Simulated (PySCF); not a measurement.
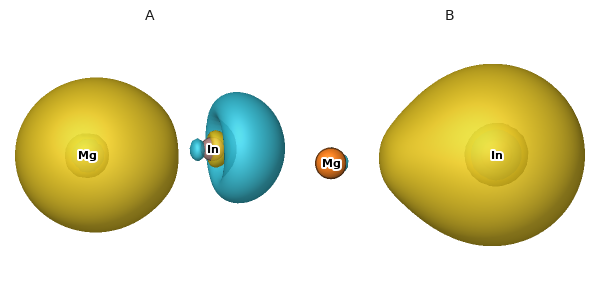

*MgIn (charge +1). Two frontier orbitals, each drawn at the value that holds 80 % of its norm (yellow and cyan are the two phases), in no order; of a degenerate pair one member is drawn.*

Core potentials replace the inner electrons of In.

The calculation used PBE0/cc-pVDZ(-PP), non-relativistic Hamiltonian with scalar-relativistic core potentials where named, at a bond length of 3.308 Å (PySCF).

Name the orbitals and rank them from lowest to highest energy.

Orbital B: σ, occupied, −14.56 eV; mainly on In (95 %).
Orbital A: σ, occupied, −10.20 eV; mainly on Mg (75 %).
